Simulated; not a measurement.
**NaSe (Fm-3m): a soft mode frozen in**

Aim: this structure of NaSe (Fm-3m) is to be tested for unstable modes, and one is followed downhill.

Main program and level: unnamed code; DFT PBEsol, scalar-relativistic, plane waves, PAW; PAW set soft_1.

**1. The structure**

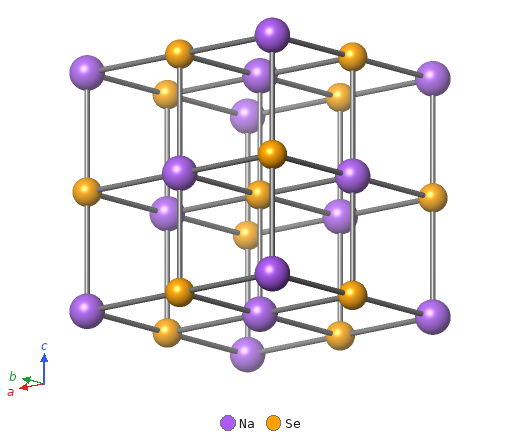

The starting structure, seen from a free direction (sodium purple, selenium orange). This picture shows the conventional cell, with its axes. Some periodic images of atoms are drawn too.

As a file:

```cif
data_structure
_symmetry_space_group_name_H-M 'Fm-3m'
_symmetry_Int_Tables_number 225
_cell_length_a 5.8701
_cell_length_b 5.8701
_cell_length_c 5.8701
_cell_angle_alpha 90.000
_cell_angle_beta 90.000
_cell_angle_gamma 90.000
_cell_volume 202.27
loop_
_atom_site_label
_atom_site_type_symbol
_atom_site_symmetry_multiplicity
_atom_site_Wyckoff_symbol
_atom_site_fract_x
_atom_site_fract_y
_atom_site_fract_z
_atom_site_occupancy
Na1 Na 4 a 0.00000 0.00000 0.00000 1
Se1 Se 4 b 0.50000 0.00000 0.00000 1
```

**2. Phonons on a q mesh**

The cell comes from relaxations at this level that are not shown. Stability and thermal properties need the whole zone. Linear response on a 4×4×4 q mesh gives force constants as far as a supercell of that size would.

input.yaml reads:

```yaml
crystal:
  lattice:
    - [0.0, 2.9350371074, 2.9350371074]
    - [2.9350371074, 0.0, 2.9350371074]
    - [2.9350371074, 2.9350371074, 0.0]
  atoms:
    - { symbol: Na, position: [0.0, 0.0, 0.0] }
    - { symbol: Se, position: [0.5, 0.5, 0.5], spin: 0.74 }
kpoints:
  mp_grid: { grid: [12, 12, 12] }
hamiltonian:
  xc: pbesol
  pseudopotentials: { kind: paw, paw: { folder: soft_1 }, xc_functional: pbe }
scf:
  occupations: { method: gaussian, width: 0.15 }
output:
  eigenvalues: true
  populations: true
magnetization:
  spin_polarized: true
phonons:
  method: dfpt
  qmesh: [4, 4, 4]
  temperatures: { t_max: 1000, t_step: 50 }
  qpath:
    path:
      - [[0.0, 0.0, 0.0], [0.5, 0.0, 0.5], [0.625, 0.25, 0.625]]
      - [[0.375, 0.375, 0.75], [0.0, 0.0, 0.0], [0.5, 0.5, 0.5], [0.5, 0.25, 0.75], [0.5, 0.0, 0.5]]
    npoints: 10
```

Started as:

```bash
dft run input.yaml --threads 4 --pin off --max-ram 10240MiB --backend cpu --events-out ev --progress --plain --runs-dir out
```

Numbers of over 12 decimals in the logs are rounded to 6 here.

Log:

```text
Engine: dft, aarch64-unknown-linux-gnu
Pseudopotentials: kind: paw
Pseudopotential: Na, paw, valence charge 9, recommended cutoff 420 eV (normal), soft_1/Na.paw
Pseudopotential: Se, paw, valence charge 16, recommended cutoff 420 eV (normal), soft_1/Se.paw
Functional definition: PBEsol
  exchange = pbesol_x
  correlation = pbesol_c
Crystal: 2 atoms, lattice volume = 50.567 Å³
Basis set: ecut = 420 eV, 965 PW (Γ), exchange–correlation on 60×60×60 points (8 copies of the dense FFT grid, shifted against one another)
Bands: 17, of which v1, the nominal top of the filled ones, is band 13 counted from 1 (12 counted from 0)
Symmetry: 48 space group operations
Space group: Fm-3m (ITA 225), of the structure as read, at distance tolerance 3.7e-5 Å
Magnetic group: BNS 225.116 (UNI 1618), of the structure as read, at distance tolerance 3.7e-5 Å
k-points: 72 of 1728
Non-local potential: Na, projectors of the file, l = 0: 3, l = 1: 2, l = 2: 1
Non-local potential: Se, projectors of the file, l = 0: 2, l = 1: 2, l = 2: 3, l = 3: 1
PAW form: soft (Blöchl's): semilocal exchange-correlation on the pseudo side does not see the compensation charge
PAW frozen core: Na, regenerated for the run's functional, and the local potential with it (the file was generated under x = pbe(κ = 0.804, μ = 0.219515), c = pbe(β = 0.066725))
PAW frozen core: Se, regenerated for the run's functional, and the local potential with it (the file was generated under x = pbe(κ = 0.804, μ = 0.219515), c = pbe(β = 0.066725))
PAW one-centre angular grid: Na, 110 points (default); XC on 64 Gauss nodes
PAW one-centre angular grid: Se, 590 points (default); XC on 64 Gauss nodes
Initial density: superposition of atomic densities (chi_scale 0.1, normalization cell, long waves kept (reshape's long-wave potential 0.00 eV rms))
Starting moments: Σ|m| = 0.74 μB on 1 of 2 sites
Initial wavefunctions: pseudopotential atomic-orbital guess
Functional: x = pbesol(κ = 0.804, μ = 0.123457), c = pbesol(β = 0.046)
SCF 1 converged in 19 iterations: F = -6900.837769 eV  dr2 = 7.03e-10
  greatest PAW one-centre occupation: 1.000 electrons in one spin orbital (limit 2), on the Se atom at site 1 (counted from 0), in its partial waves of l = 2
a single point of the input's cell can leave the moments in the input for a lower state (scf.lower_state_search): this run first made a single point of its cell. This run's own SCFs start from the density of the state that the single point found, with the moments in the input. The single point stayed on the moments in the input.
Initial density: read from a saved state, or passed on in memory by an earlier SCF of this step, an earlier step, the calling program or the single point that the run made first
Stability of the state it starts from, as read at its close in the collinear treatment: not read negative (Ritz values of 1 − χ₀K, real part plus size of imaginary part, from 0.55 to 0.89, by its mixing steps under the symmetry group of the SCF that read it); its run was given moments
Starting moments: Σ|m| = 0.74 μB on 1 of 2 sites; this step starts from the density that it was given
iter 1 solved again at ethr=1.27e-6 eV; its pass at ethr=3.10e-3 eV (dr2=3.17e-4 eV) is discarded
SCF iter   1: F=—  HF=-6900.837769 eV  |F-HF|=—  |Δ(HF+E_count)|=         —  Δρ=9.00e-7 (↑9.00e-7 ↓8.43e-7)  dr2=6.96e-10  dr2_m=9.79e-11  M=0.914 μB ∫|m|=0.932 μB  β_m=0.30  ethr=1.27e-6  ⟨swp⟩=2.9  Hψ=17310  notcnv=0
eigensolver tolerance schedule: the retry pair's looser diagonalisation over-reported the residual by 455747.33 of it (diagonalisation noise at an unbounded share of the residual, at the tolerance the schedule requests for it); recorded, not acted on — ethr = c·dr2/N_el stays at c = 1.0e-1
preconditioner: auto → Kerker (q_TF=auto, 2.426 Å⁻¹)  [metal: Δε(μ)=0.018 eV  Ē_g=11.187 eV  σ=0.150 eV  W_gap=0.07  n_scr=14 (ndim 8)  ℏωp=13.8 eV  f_vac=0.008  D(μ)=2.07/eV (n_scr^D=14)]
spin=Collinear: Kerker preconditioning applied to the charge; magnetization (m = ρ↑ − ρ↓) channel mixes plain (no charge-response kernel on spin).
SCF iter   2: F=—  HF=-6900.837769 eV  |F-HF|=—  |Δ(HF+E_count)|=   4.48e-7  Δρ=6.31e-7 (↑4.11e-7 ↓6.31e-7)  dr2=4.64e-10  dr2_m=5.89e-11  M=0.914 μB ∫|m|=0.932 μB  β_m=0.42  ethr=2.78e-12  ⟨swp⟩=4.0  Hψ=6524  notcnv=0
SCF iter   3: F=—  HF=-6900.837769 eV  |F-HF|=—  |Δ(HF+E_count)|=  2.73e-12  Δρ=4.71e-7 (↑2.99e-7 ↓4.71e-7)  dr2=2.25e-10  dr2_m=4.06e-11  M=0.914 μB ∫|m|=0.932 μB  β_m=0.71  ethr=1.86e-12  ⟨swp⟩=2.0  Hψ=4070  notcnv=0
SCF iter   4: F=—  HF=-6900.837769 eV  |F-HF|=—  |Δ(HF+E_count)|=  9.73e-11  Δρ=2.18e-7 (↑1.48e-7 ↓2.18e-7)  dr2=4.15e-11  dr2_m=1.05e-11  M=0.914 μB ∫|m|=0.932 μB  β_m=0.81  ethr=1.00e-12  ⟨swp⟩=2.5  Hψ=3308  notcnv=0
SCF iter   5: F=-6900.837769 eV  HF=-6900.837769 eV  |F-HF|=9.09e-13  |Δ(HF+E_count)|=  2.91e-11  Δρ=4.71e-8 (↑4.71e-8 ↓4.18e-8)  dr2=1.94e-12  dr2_m=5.61e-13  M=0.914 μB ∫|m|=0.932 μB  ethr=1.00e-12  ⟨swp⟩=3.9  Hψ=10292  notcnv=0
SCF 2 converged in 5 iterations: F = -6900.837769 eV  dr2 = 1.94e-12
iter 1 solved again at ethr=1.27e-6 eV; its pass at ethr=3.10e-3 eV (dr2=3.18e-4 eV) is discarded
SCF iter   1: F=—  HF=-6900.837769 eV  |F-HF|=—  |Δ(HF+E_count)|=         —  Δρ=5.62e-7 (↑5.62e-7 ↓4.79e-7)  dr2=4.00e-10  dr2_m=3.48e-11  M=0.914 μB ∫|m|=0.932 μB  β_m=0.30  ethr=1.27e-6  ⟨swp⟩=2.9  Hψ=17309  notcnv=0
eigensolver tolerance schedule: the retry pair's looser diagonalisation over-reported the residual by 794510.38 of it (diagonalisation noise at an unbounded share of the residual, at the tolerance the schedule requests for it); recorded, not acted on — ethr = c·dr2/N_el stays at c = 1.0e-1
spin=Collinear: Kerker preconditioning applied to the charge; magnetization (m = ρ↑ − ρ↓) channel mixes plain (no charge-response kernel on spin).
SCF iter   2: F=—  HF=-6900.837769 eV  |F-HF|=—  |Δ(HF+E_count)|=   3.70e-7  Δρ=1.52e-7 (↑1.44e-7 ↓1.52e-7)  dr2=1.94e-11  dr2_m=3.62e-12  M=0.914 μB ∫|m|=0.932 μB  β_m=0.27  ethr=1.60e-12  ⟨swp⟩=4.0  Hψ=6607  notcnv=0
SCF iter   3: F=—  HF=-6900.837769 eV  |F-HF|=—  |Δ(HF+E_count)|=  1.82e-12  Δρ=1.20e-7 (↑1.08e-7 ↓1.20e-7)  dr2=1.16e-11  dr2_m=2.24e-12  M=0.914 μB ∫|m|=0.932 μB  β_m=0.63  ethr=1.00e-12  ⟨swp⟩=3.5  Hψ=7243  notcnv=0
SCF iter   4: F=-6900.837769 eV  HF=-6900.837769 eV  |F-HF|=2.73e-12  |Δ(HF+E_count)|=    0.00e0  Δρ=6.27e-8 (↑5.22e-8 ↓6.27e-8)  dr2=3.75e-12  dr2_m=5.82e-13  M=0.914 μB ∫|m|=0.932 μB  ethr=1.00e-12  ⟨swp⟩=2.0  Hψ=4827  notcnv=0
SCF 3 converged in 4 iterations: F = -6900.837769 eV  dr2 = 3.75e-12
phonons: the bands overlap, so this run is a metal and interpolates without the dipole-dipole term. If the crystal is really an insulator or semiconductor, its LO-TO splitting is missing
NSCF: frozen V_eff on 72 k-points
NSCF: frozen V_eff on 163 k-points
DFPT response loops at q = (0, 0, 0) (fractional): preconditioner auto → Kerker (q_TF=auto, 2.426 Å⁻¹) (partly filled bands, converged f_vac=0.008); β = 1.00, the filter's whole step (`scf.mixing.beta` (0.30) is not read by the response loops under this deck's `scf.mixing.preconditioner`; to damp them name `kerker` or `kerker_dos`, under which they read `scf.mixing.beta`, and type it under 1.00, their step now; both keys bind the ground state too); Broyden in place of MSR1
NSCF: frozen V_eff on 1872 k-points
DFPT response loops at q = (0, 0, 0.25) (fractional): mixed as the last ones told, above
NSCF: frozen V_eff on 952 k-points
DFPT response loops at q = (0, 0, -0.5) (fractional): mixed as the last ones told, above
NSCF: frozen V_eff on 1020 k-points
DFPT response loops at q = (0, 0.25, 0.25) (fractional): mixed as the last ones told, above
NSCF: frozen V_eff on 3456 k-points
DFPT response loops at q = (0, 0.25, -0.5) (fractional): mixed as the last ones told, above
NSCF: frozen V_eff on 1872 k-points
DFPT response loops at q = (0, 0.25, -0.25) (fractional): mixed as the last ones told, above
NSCF: frozen V_eff on 560 k-points
DFPT response loops at q = (0, -0.5, -0.5) (fractional): mixed as the last ones told, above
NSCF: frozen V_eff on 1020 k-points
DFPT response loops at q = (0.25, -0.5, -0.25) (fractional): mixed as the last ones told, above
SCF converged after 5 iterations
Magnetization: 0.9142 μB (12.9571 up, 12.0429 down)
Absolute magnetization: 0.9188 μB (∫|ρ↑−ρ↓|, with the PAW one-centre terms)
Spin contamination: 0.0015 ħ² per cell (⟨S²⟩ above its minimum at these occupations)
Per-site moments (μB) at R_I (Å): [(0.017678, 1.210703), (0.674833, 1.210703)]
Free energy (F): -6900.837769 eV
Harris-Foulkes:  -6900.837769 eV  (|F-HF|=9.09e-13)
Internal energy: -6900.814453 eV  (E = F + TS)
E sigma→0 (E₀):  -6900.826111 eV
Entropy (-TS):   -0.023316 eV (-11.658 meV/atom)
Fermi energy:    3.433265 eV
--- Per-component energies (eV) ---
  E_band       = -637.611858
  E_kinetic    = 223.670363
  E_local      = -4199.567013  (includes V_loc(G=0)·N_el)
  E_nonlocal   = -73.537017
  E_hartree    = 1917.973092
  E_xc         = -120.180921
  E_vxc        = -136.372269  (∫ρ·V_xc dr)
  E_paw        = -2370.187930  (= ΣΔE_a)
  E_vpaw       = -287.751735  (= ΣTr[D̂ρ^β])
  E_aug_tail   = -0.000351  (compensation charges beyond the density's cutoff)
  E_ewald      = -2280.047822
  E_core_change = 1.063146  (= ΣΔE_core)
  E_smearing   = -0.023316  (= −TS)
  E_closure    = 0.000000  (closes the sum)
  Σ components = -6900.837769   (vs F -6900.837769, Δ=0.00e0)
--- Band table (eV; the first three rows and the last of 144) ---
  k-point 0 ↑: bands = [... 9 lower, -8.5048, 3.5170, 3.5170, 3.5170, 7.2507, 11.9740, 11.9740, 11.9740]
  k-point 1 ↑: bands = [... 9 lower, -8.4735, 3.2076, 3.4869, 3.4869, 7.5731, 11.7137, 12.0798, 12.0798]
  k-point 2 ↑: bands = [... 9 lower, -8.3860, 2.5299, 3.4071, 3.4071, 8.2188, 11.4008, 12.2798, 12.2798]
  k-point 71 ↓: bands = [... 9 lower, -7.1514, 2.1830, 2.1830, 2.8806, 10.5271, 11.6906, 11.6906, 12.6296]
--- Phonons (Γ-DFPT): 2 representative perturbations + reference (Σ response iterations 6) ---
  ASR residual: 5.522e-5 → 0.000e0 eV/Å²; symmetrization residual: 2.671e-7 eV/Å²
  ASR residual per site (eV/Å²): 5.52e-5 2.05e-6
  Γ frequencies (cm⁻¹): 0.00 0.00 0.00 171.06 171.06 171.06
--- Phonons (arbitrary-q DFPT): 8 irreducible q on the 4×4×4 mesh ---
  q = [0.0000, 0.0000, 0.0000] (star 1, of the zone-centre solve; hermiticity 2.79e-7, symmetrization 1.87e-11): -0.00 -0.00 0.00 171.06 171.06 171.06
  q = [0.0000, 0.0000, 0.2500] (star 8, 2 solved perturbations on 936 of 1728 k-point pairs; hermiticity 1.58e-7, symmetrization 1.79e-11): 41.94 45.49 45.49 159.42 160.52 160.52
  q = [0.0000, 0.0000, -0.5000] (star 4, 2 solved perturbations on 476 of 1728 k-point pairs; hermiticity 8.23e-13, symmetrization 5.44e-12): 72.68 72.68 75.02 145.55 145.55 146.03
  q = [0.0000, 0.2500, 0.2500] (star 6, 4 solved perturbations in 1608 linear systems a pass and spin channel, the states on 510 of 1728 k-point pairs; hermiticity 1.47e-6, symmetrization 1.77e-12): -39.21 -39.21 65.93 149.41 173.91 173.91
  q = [0.0000, 0.2500, -0.5000] (star 24, 4 solved perturbations in 5328 linear systems a pass and spin channel, the states on 1728 of 1728 k-point pairs; hermiticity 2.95e-6, symmetrization 3.18e-12): -34.05 28.59 37.42 162.69 164.77 170.00
  q = [0.0000, 0.2500, -0.2500] (star 12, 4 solved perturbations in 2892 linear systems a pass and spin channel, the states on 936 of 1728 k-point pairs; hermiticity 1.96e-6, symmetrization 1.59e-12): -54.48 67.77 68.11 146.13 147.50 177.04
  q = [0.0000, -0.5000, -0.5000] (star 3, 4 solved perturbations in 886 linear systems a pass and spin channel, the states on 280 of 1728 k-point pairs; hermiticity 9.35e-7, symmetrization 1.66e-12): -32.13 -32.13 -30.23 176.19 176.19 183.27
  q = [0.2500, -0.5000, -0.2500] (star 6, 4 solved perturbations in 1544 linear systems a pass and spin channel, the states on 510 of 1728 k-point pairs; hermiticity 1.62e-6, symmetrization 2.43e-12): -45.21 -45.21 44.80 147.34 179.56 179.56
  sum rule: each row above includes the acoustic sum rule's correction from the zone centre's row sums; it moved no ω² by more than (0.81 cm⁻¹)²
  mesh force constants: q→R imaginary residual 7.91e-18; ASR residual 5.522e-5 → 0.000e0 eV/Å²; symmetrization residual 2.665e-15 eV/Å²
  interpolated dispersion: 62 rows × 6 modes
  density of states and harmonic sums: on the 20×20×20 q-mesh, interpolated from the force constants of a 4×4×4 supercell (no non-analytic term)
  largest difference from the sums on the solved wave vectors: F 1.78e-2 eV, S 2.71e-5 and C_V 9.30e-6 eV/K
  zero-point energy: 0.035678 eV/cell   skipped modes (ω ≤ 0): 321, of them read as no rigid motion or as one in doubt: 318 (1.233e0 modes/cell left out, lowest -54.48 cm⁻¹)   left out of the sums: 2.05e-1 of the cell's modes: C_V's classical limit lies that fraction below 3 k_B per atom; for a crystal, a wire or a layer, F and S can be off by more, and a phonons.interpolated_qmesh denser along its periods is the remedy for the sampling
--- Löwdin populations: 2 sites ---
  site symbol       q [e]    m [muB]
     0     Na      8.3866    -0.0148
     1     Se     16.5729     0.9301
  spilling = 0.001619 (of n_electrons = 25.000000)
```

Run time: 11 min. Hardware: 4 threads of Arm Neoverse V1, shared host; peak memory 5.7 GiB; 42 min of CPU time.

Numbers from this step:

```
magnetization                                           : 0.9142 μB
absolute magnetization                                  : 0.9188 μB
site moments                                            : 0.01768, 0.6748 μB
volume per atom                                         : 25.28 Å³
gap on the k-mesh                                       : 0 eV
sum-rule residual before enforcement                    : 5.52e-5 eV/Å²
lowest frequency on the path                            : -54.83 cm⁻¹
point group                                             : m-3m
highest frequency on the path or at a solved wavevector : 183.3 cm⁻¹
highest optical mode at the zone centre (no LO-TO term) : 171.1 cm⁻¹
lowest optical zone-centre mode                         : 171.1 cm⁻¹
lowest mode on the q mesh (acoustic modes at Γ apart)   : -54.48 cm⁻¹
```

Frequencies (cm⁻¹) solved at each irreducible wavevector; negative means imaginary. Frequencies by wavevector, by row:

| q in reciprocal lattice units | star | mode 1 | mode 2 | mode 3 | mode 4 | mode 5 | mode 6 |
| --- | --- | --- | --- | --- | --- | --- | --- |
| 0 0 0 | 1 | 0 | 0 | 0 | 171.1 | 171.1 | 171.1 |
| 0 0 0.25 | 8 | 41.9 | 45.5 | 45.5 | 159.4 | 160.5 | 160.5 |
| 0 0 -0.5 | 4 | 72.7 | 72.7 | 75 | 145.6 | 145.6 | 146 |
| 0 0.25 0.25 | 6 | -39.2 | -39.2 | 65.9 | 149.4 | 173.9 | 173.9 |
| 0 0.25 -0.5 | 24 | -34 | 28.6 | 37.4 | 162.7 | 164.8 | 170 |
| 0 0.25 -0.25 | 12 | -54.5 | 67.8 | 68.1 | 146.1 | 147.5 | 177 |
| 0 -0.5 -0.5 | 3 | -32.1 | -32.1 | -30.2 | 176.2 | 176.2 | 183.3 |
| 0.25 -0.5 -0.25 | 6 | -45.2 | -45.2 | 44.8 | 147.3 | 179.6 | 179.6 |

Interpolated from a 4×4×4 q mesh. Phonon branches along the path, in cm⁻¹:

| point | branch 1 | branch 2 | branch 3 | branch 4 | branch 5 | branch 6 |
| --- | --- | --- | --- | --- | --- | --- |
| Γ | 0 | 0 | 0 | 171 | 171 | 171 |
| X | -32 | -32 | -30 | 176 | 176 | 183 |
| U | -46 | -14 | 26 | 164 | 166 | 181 |
| jump to K | -46 | -14 | 26 | 164 | 166 | 181 |
| Γ | 0 | 0 | 0 | 171 | 171 | 171 |
| L | 73 | 73 | 75 | 146 | 146 | 146 |
| W | -45 | -45 | 45 | 147 | 180 | 180 |
| X | -32 | -32 | -30 | 176 | 176 | 183 |

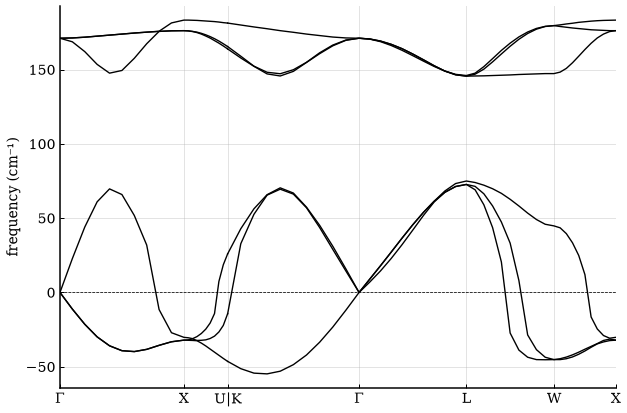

Phonon branches along the path.

Symmetry leaves 8 wavevectors to solve. The lowest mode among them, the acoustic zeros apart, lies at q = (0, 0.25, -0.25) and is imaginary, 54.5i cm⁻¹, so the energy falls along it.

**3. The mode frozen in, largest atomic shift 0 Å**

The mode followed lies at q = (0, 0.25, -0.25) with frequency 54.5i cm⁻¹, the softest among the wavevectors solved. At small amplitude the distorted cell has space group no. 62 by a symmetry search on the positions. The undistorted cell that holds it gives the zero of energy on the same k mesh.

System of this step: NaSe. Symmetry: Fm-3m, No. 225, cubic system. Conventional cell: a = 5.870 Å, b = 5.870 Å, c = 5.870 Å, α = 90.00°, β = 90.00°, γ = 90.00°. Na has 6 Se at 2.94 Å nearest. Se has 6 Na at 2.94 Å nearest. Farther neighbours and most contacts between anions are not listed.

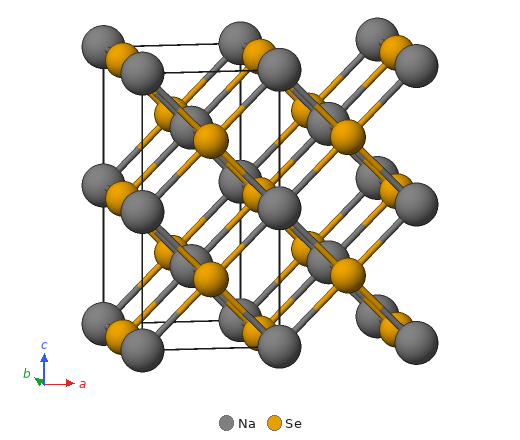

The cell of this step (sodium grey, selenium orange). 2×1×1 cells are drawn. Some periodic images of atoms are drawn too.

input.yaml, the sections that differ from step 2:

```yaml
crystal:
  lattice:
    - [0.0, 2.9350371074, 2.9350371074]
    - [-5.8700742149, 0.0, 0.0]
    - [0.0, -5.8700742149, 5.8700742149]
  atoms:
    - { symbol: Na, position: [0.0, 1.0, 1.0] }
    - { symbol: Na, position: [0.0, 0.0, 0.5] }
    - { symbol: Na, position: [0.5, 0.5, 0.25] }
    - { symbol: Na, position: [0.5, 0.5, 0.75] }
    - { symbol: Se, position: [0.0, 0.5, 0.0], spin: 0.74 }
    - { symbol: Se, position: [0.0, 0.5, 0.5], spin: 0.74 }
    - { symbol: Se, position: [0.5, 0.0, 0.25], spin: 0.74 }
    - { symbol: Se, position: [0.5, 0.0, 0.75], spin: 0.74 }
kpoints:
  mp_grid: { grid: [8, 6, 4] }
output:
  forces: true
  stress: true
  eigenvalues: true
  populations: true
# hamiltonian, scf, magnetization: as in step 2
# phonons: removed
```

Log:

```text
[...]
Crystal: 8 atoms, lattice volume = 202.270 Å³
Basis set: ecut = 420 eV, 3913 PW (Γ), exchange–correlation on 60×80×120 points (8 copies of the dense FFT grid, shifted against one another)
Bands: 62, of which v1, the nominal top of the filled ones, is band 50 counted from 1 (49 counted from 0)
Symmetry: 32 space group operations
[...]
--- Löwdin populations: 8 sites ---
  site symbol       q [e]    m [muB]
     0     Na      8.3865    -0.0146
     1     Na      8.3865    -0.0146
     2     Na      8.3865    -0.0146
     3     Na      8.3865    -0.0146
     4     Se     16.5731     0.9321
     5     Se     16.5731     0.9321
     6     Se     16.5731     0.9321
     7     Se     16.5731     0.9321
  spilling = 0.001618 (of n_electrons = 100.000000)
[key lines of the parts left out:]
SCF converged after 19 iterations
Magnetization: 3.6657 μB (51.8329 up, 48.1671 down)
Free energy (F): -27603.350122 eV
Fermi energy:    3.437660 eV
P = ⅓ Tr σ = -0.0016 GPa (-0.016 kbar)
```

Wall time 52 s (4 threads); peak memory 1.2 GiB.

Numbers from this step:

```
magnetization                    : 3.666 μB
absolute magnetization           : 3.681 μB
site moments                     : 0.01776, 0.01776, 0.01776, 0.01776, 0.6762, 0.6762, 0.6762, 0.6762 μB
pressure                         : -0.001575 GPa
energy from the undistorted cell : 0 meV/atom
```

The cell carries a net spin moment of 3.67 μB and an absolute one of 3.68 μB.

(Part 1 of 3 ends here.)

[Logs are printed without paths, hosts, clocks, repeated set-up lines and the standing remarks that a program may print on its own settings, such as how far it seeks lower states.]

[Hosts, paths, dates, database ids (printed as entryN), source tags and the programs' standing remarks are cut or masked in the printed files.]
